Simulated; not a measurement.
# C4HCoO4S (Co(SH)(CO)4): what the fields show

```xyz
11

Co    0.1155    0.0001   -0.1430
S    -0.1011    0.0742    2.1744
H    -1.4518    0.0160    2.2407
C     0.0382   -0.0675   -1.8982
O    -0.0154   -0.1121   -3.0419
C     1.9125    0.0861    0.0398
O     3.0489    0.1405    0.1636
C    -0.7181    1.5822   -0.0145
O    -1.2417    2.5972    0.0920
C    -0.5767   -1.6352    0.1027
O    -1.0103   -2.6816    0.2842
```

Geometry: r2SCAN-D4/def2-SVP; not at a stationary point (largest force 1.7 eV/Å).

Computed with RKS PBE0-D4/def2-TZVP.

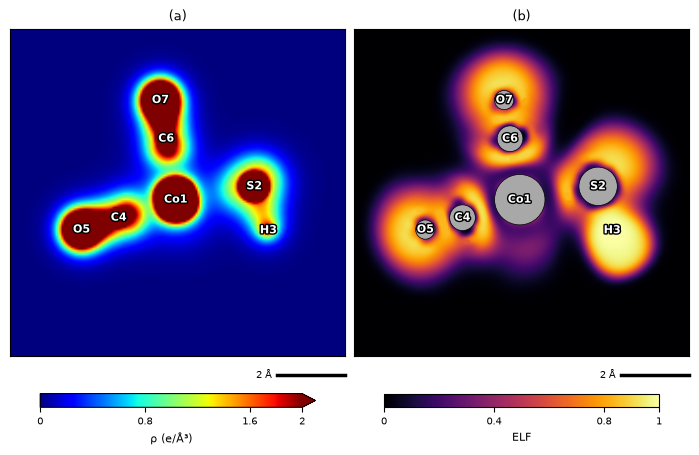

Figure 1. (a) total electron density; (b) electron localisation function on the plane of atoms Co1, S2 and H3. Grey discs cover the atomic cores in the ELF map.

> Interpret the plot.

The plane passes through Co, S, H, C and O nuclei.
C–O (1.14 Å): ρ is about 4 e/Å³ halfway; the ELF peaks at about 0.85 between the atoms: a multiple bond.
C–Co (1.76 Å): the density is about 1 e/Å³ at the midpoint; the ELF peaks at about 0.90 in the valence shell of C, 0.5 Å from its nucleus, and is about 0.25 at the midpoint.
Co–S (2.33 Å): ρ at the midpoint is about 0.53 e/Å³; the ELF peaks at about 0.85 in the valence shell of S, 1.0 Å from its nucleus, and is about 0.60 at the midpoint.
S–H (1.35 Å): ρ is about 1.5 e/Å³ halfway; the ELF climbs to about 1 towards the hydrogen, as it does in any bond to H.
C–Co (1.81 Å): ρ at the midpoint is about 0.95 e/Å³; the ELF peaks at about 0.90 in the valence shell of C, 0.5 Å from its nucleus, and is about 0.25 at the midpoint.
The ELF also peaks beside O5 and O7, away from the bonds: lone-pair regions.

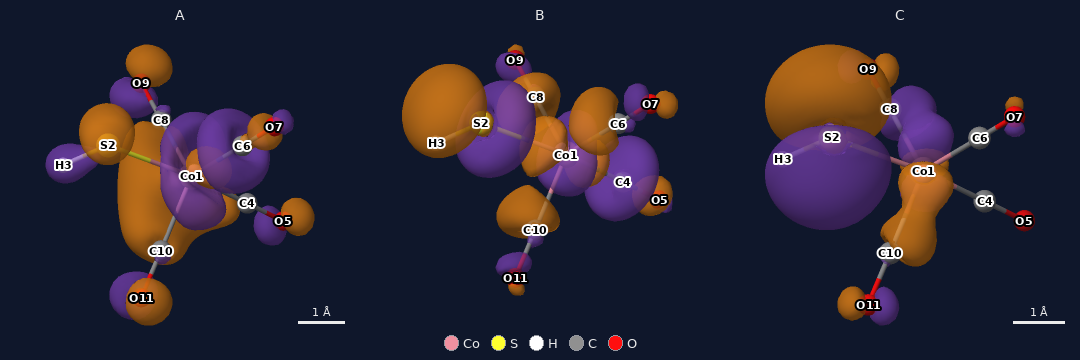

Figure 2. Three frontier orbitals at ±0.1 Å⁻³ᐟ² (orange and purple are the two phases), in no order.

> Which picture is the HOMO−1, the HOMO and the LUMO?

A is the HOMO−1 (−7.68 eV). Its weight (Hirshfeld) is mainly on Co1 (about 55 %), C8 (about 10 %), C10 (about 10 %) and C6 (about 5 %). C is the HOMO (−6.88 eV). By Hirshfeld shares it lies mainly on S2 (about 75 %) and Co1 (about 10 %); largely a lone pair of S2. B is the LUMO (−2.19 eV). By Hirshfeld shares it lies mainly on Co1 (about 45 %), S2 (about 30 %) and C4 (about 5 %).

> What is the HOMO–LUMO gap?

4.69 eV between the orbital energies.

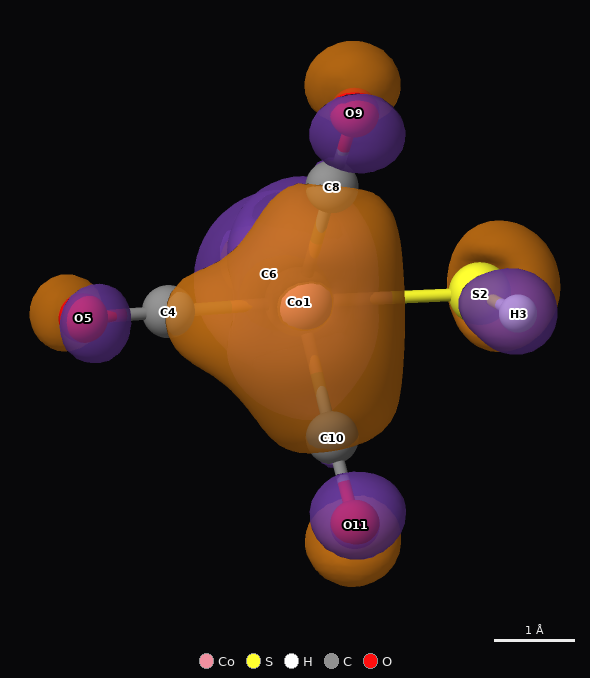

Figure 3. The HOMO−1 at ±0.08 Å⁻³ᐟ² (orange and purple are the two phases), seen at an oblique angle.

> What is the character of this orbital?

Its weight (Hirshfeld) is mainly on Co1 (about 55 %), C8 (about 10 %), C10 (about 10 %) and C6 (about 5 %). Its energy is −7.68 eV.

Timing: the PBE0-D4/def2-TZVP single point behind this (11 atoms in its input) took 22 s of wall time on 4 threads of Arm Neoverse V1. Launch command: `dft run in.yaml --threads 4 --pin off --events-out ev --progress --plain --max-ram 4787MiB`. The host was shared, so the time is rough. The program was a development build.
